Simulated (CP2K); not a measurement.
# Be2H4 ((HBe-mu-H)2): PM3

Aim: the vertical electron affinity of Be2H4 ((HBe-mu-H)2) at PM3, from 2 runs. 

Program for the calculation: CP2K 2026.2.

2 further runs of the same task are left out: 2 set aside as unsound or not needed.

## (1) The system as given

The species is Be2H4 (6 atoms), meant as a singlet with charge 0. The shape comes from GFN2-xTB, which is rough for such elements, and wasn't checked as a minimum.

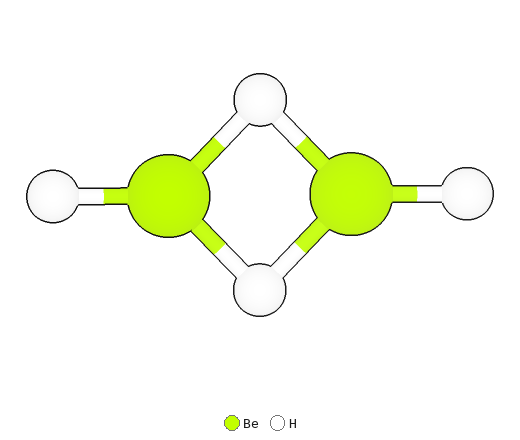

Viewed from a chosen angle; beryllium green, hydrogen white.

## (2) Energy and forces at PM3

Contents of mol.inp:

```
&global
   project mol
   run_type ENERGY_FORCE
   print_level MEDIUM
&end global

&force_eval
   method Quickstep
   &dft
      &qs
         method PM3
         eps_default 1.0E-10
         &se
            &coulomb
               cutoff [angstrom] 50
               rc_range [angstrom] 0
            &end coulomb
            &exchange
               cutoff [angstrom] 50
               rc_range [angstrom] 0
            &end exchange
         &end se
      &end qs
      # cluster boundary conditions
      &poisson
         periodic NONE
         poisson_solver ANALYTIC
      &end poisson
      # self-consistent field
      &scf
         scf_guess ATOMIC
         eps_scf 1.0E-06
         max_scf 80
         added_mos 8
         &diagonalization
            algorithm STANDARD
         &end diagonalization
         &mixing
            method DIRECT_P_MIXING
            alpha 0.4
         &end mixing
      &end scf
      &print
         &moments
            periodic F
            reference COM
            max_moment 1
         &end moments
         &mo ON
            energies T
            occupation_numbers T
            ndigits 6
            &each
               qs_scf 0
            &end each
            add_last NUMERIC
         &end mo
         &hirshfeld OFF
         &end hirshfeld
      &end print
   &end dft
   &subsys
      &cell
         abc 10.1 12.1 8.4
         periodic NONE
      &end cell
      &coord
         Be     4.581930     6.955485     4.278245
         H      4.000790     8.103485     4.394985
         H      4.102910     5.560735     4.272065
         Be     5.515260     5.145265     4.107325
         H      6.099210     3.996515     4.005015
         H      5.995100     6.539505     4.107235
      &end coord
   &end subsys
   &print
      &forces ON
      &end forces
   &end print
&end force_eval
```

The run is started by

```bash
OMP_NUM_THREADS=1 cp2k.psmp -i mol.inp -o mol.out
```

The program printed:

```text
CP2K| version string:                                       CP2K version 2026.2
[...]
 GLOBAL| Method name                                                        CP2K
[...]
 GLOBAL| Run type                                                   ENERGY_FORCE
[...]
                             - Atoms:                                          6
[...]
                             - Spherical basis functions:                     12
[...]
 Number of electrons:                                                          8
[...]
     1 P_Mix/Diag. 0.40E+00    0.0     0.70525308        -1.9940850413 -1.99E+00
[...]
    16 DIIS/Diag.  0.32E-06    0.0     0.00000072        -4.2497723368 -1.02E-11
  *** SCF run converged in    16 steps ***
  Core-core repulsion energy [eV]:                            165.96517389561870
  Core Hamiltonian energy [eV]:                              -136.60853765470767
  Two-electron integral energy [eV]:                         -289.99764520372486
  Electronic energy [eV]:                                    -281.60736025657013
  Total energy [eV]:                                         -115.64218636095141
  Atomic reference energy [eV]:                               119.03861791599000
  Heat of formation [kcal/mol]:                                78.32357853830115
[...]
 SE_DIPOLE| Moment [Debye]          0.00871043      -0.00442411       0.01606877
 SE_DIPOLE| Derivative [a.u.]       0.00000000       0.00000000       0.00000000
 ENERGY| Total FORCE_EVAL ( QS ) energy [hartree]             -4.249772336849400
 FORCES| Atomic forces [hartree/bohr]
 FORCES|   Atom     x               y               z               |f|
 FORCES|      1 -6.06591706E-03  1.22790069E-02  1.26643154E-03   1.37540252E-02
 FORCES|      2 -1.71902088E-03  3.53392279E-03  2.59008311E-04   3.93836620E-03
 FORCES|      3 -9.81360174E-03 -5.31338621E-03  8.13324875E-04   1.11892962E-02
 FORCES|      4  6.45043607E-03 -1.24971542E-02 -1.17640160E-03   1.41127924E-02
 FORCES|      5  1.61408132E-03 -3.41088984E-03 -3.19477737E-04   3.78701651E-03
 FORCES|      6  9.53402230E-03  5.40850057E-03 -8.42885389E-04   1.09936307E-02
 FORCES| Sum    -2.08166817E-17  1.38777878E-17  1.21430643E-17
 FORCES| Total atomic force                                       2.78097329E-17
[...]
```

Run time: 0.27 s. Hardware: 1 thread of Arm Neoverse V1, shared host.

## (3) The doublet anion

Contents of molecule.inp:

```
&GLOBAL
  PROJECT molecule
  RUN_TYPE ENERGY_FORCE
  PRINT_LEVEL MEDIUM
&END GLOBAL

&FORCE_EVAL
  METHOD Quickstep
  &DFT
    CHARGE -1
    MULTIPLICITY 2
    UKS T
    &QS
      METHOD PM3
      EPS_DEFAULT 1.0E-10
      &SE
        &COULOMB
          CUTOFF [angstrom] 50
          RC_RANGE [angstrom] 0
        &END COULOMB
        &EXCHANGE
          CUTOFF [angstrom] 50
          RC_RANGE [angstrom] 0
        &END EXCHANGE
      &END SE
    &END QS
    &POISSON
      PERIODIC NONE
      POISSON_SOLVER ANALYTIC
    &END POISSON
    &SCF
      SCF_GUESS ATOMIC
      EPS_SCF 1.0E-06
      MAX_SCF 80
      ADDED_MOS 8
      &DIAGONALIZATION
        ALGORITHM STANDARD
      &END DIAGONALIZATION
      &MIXING
        METHOD DIRECT_P_MIXING
        ALPHA 0.4
      &END MIXING
    &END SCF
    ! extra output
    &PRINT
      &MOMENTS
        PERIODIC F
        REFERENCE COM
        MAX_MOMENT 1
      &END MOMENTS
      &MO ON
        ENERGIES T
        OCCUPATION_NUMBERS T
        NDIGITS 6
        &EACH
          QS_SCF 0
        &END EACH
        ADD_LAST NUMERIC
      &END MO
      &HIRSHFELD OFF
      &END HIRSHFELD
    &END PRINT
  &END DFT
  &SUBSYS
    ! box in angstrom
    &CELL
      ABC 10.1 12.1 8.4
      PERIODIC NONE
    &END CELL
    &COORD
      Be     4.581930     6.955485     4.278245
      H      4.000790     8.103485     4.394985
      H      4.102910     5.560735     4.272065
      Be     5.515260     5.145265     4.107325
      H      6.099210     3.996515     4.005015
      H      5.995100     6.539505     4.107235
    &END COORD
  &END SUBSYS
  &PRINT
    &FORCES ON
    &END FORCES
  &END PRINT
&END FORCE_EVAL
```

The run is started by

```bash
OMP_NUM_THREADS=1 cp2k.psmp molecule.inp > molecule.out
```

The program printed:

```text
CP2K| version string:                                       CP2K version 2026.2
[...]
 GLOBAL| Method name                                                        CP2K
[...]
 GLOBAL| Run type                                                   ENERGY_FORCE
[...]
 *** WARNING in qs_environment.F:2210 :: More added MOs requested than     ***
 *** available. The full set of unoccupied MOs will be used. Use           ***
 *** 'ADDED_MOS -1' to always use all available MOs and to get rid of this ***
[...]
                             - Atoms:                                          6
[...]
                             - Spherical basis functions:                     12
[...]
 Number of electrons:                                                          5
[...]
     1 P_Mix/Diag. 0.40E+00    0.0     0.45852130        -1.9317913110 -1.93E+00
[...]
    22 DIIS/Diag.  0.16E-06    0.0     0.00000034        -4.1968249774 -1.55E-12
  *** SCF run converged in    22 steps ***
  Core-core repulsion energy [eV]:                            165.96517389561870
  Core Hamiltonian energy [eV]:                              -149.56444181762760
  Two-electron integral energy [eV]:                         -261.20429503266797
  Electronic energy [eV]:                                    -280.16658933396155
  Total energy [eV]:                                         -114.20141543834289
  Atomic reference energy [eV]:                               119.03861791599000
  Heat of formation [kcal/mol]:                               111.54854794633233
[...]
 SE_DIPOLE| Moment [Debye]          0.00118286       0.00679653       0.01027753
 SE_DIPOLE| Derivative [a.u.]       0.00000000       0.00000000       0.00000000
 ENERGY| Total FORCE_EVAL ( QS ) energy [hartree]             -4.196824977383346
 FORCES| Atomic forces [hartree/bohr]
 FORCES|   Atom     x               y               z               |f|
 FORCES|      1 -1.90412401E-03  4.98655648E-03  3.21585570E-04   5.34741536E-03
 FORCES|      2 -9.61551577E-03  1.89088967E-02  1.89959519E-03   2.12981920E-02
 FORCES|      3 -2.32090699E-02 -1.27091020E-02  1.95676782E-03   2.65332082E-02
 FORCES|      4  2.06440690E-03 -4.94755821E-03 -4.70526173E-04   5.38158926E-03
 FORCES|      5  9.55322387E-03 -1.87423999E-02 -1.67868481E-03   2.11035453E-02
 FORCES|      6  2.31110789E-02  1.25036069E-02 -2.02873759E-03   2.63548464E-02
 FORCES| Sum    -9.71445147E-17 -1.11022302E-16  0.00000000E+00
 FORCES| Total atomic force                                       1.47522908E-16
[...]
```

Run time: 0.3 s. Hardware: 1 thread of Arm Neoverse V1, shared host.

## (4) Outcome

At PM3:

| quantity | value |
| --- | --- |
| singlet Be2H4: total energy | -4.24977 Eh |
| singlet Be2H4: dipole moment | 0.02 D |
| singlet Be2H4: HOMO energy | -10.05 eV |
| singlet Be2H4: LUMO energy | 1.59 eV |
| singlet Be2H4: HOMO–LUMO gap | 11.64 eV |
| singlet Be2H4: heat of formation at this unrelaxed shape | 78.3 kcal/mol |
| singlet Be2H4: largest force on an atom | 0.726 eV/Å |
| doublet anion: total energy | -4.19682 Eh |
| doublet anion: HOMO energy (highest over α and β) | 1.28 eV |
| doublet anion: LUMO energy (lowest over α and β) | 8.45 eV |
| doublet anion: heat of formation at this unrelaxed shape | 111.5 kcal/mol |
| doublet anion: largest force on an atom | 1.364 eV/Å |
| vertical electron affinity (to the doublet anion) | -1.441 eV |

The anion lies 1.44 eV (139 kJ/mol) above the neutral: the electron isn't bound at this level. The largest force (singlet Be2H4) is 0.73 eV/Å: the shape isn't a stationary point for this species at this level. The HOMO (doublet anion) lies at positive energy, 1.28 eV: the electron is unbound at this level or held by a compact basis; values depend on the basis.
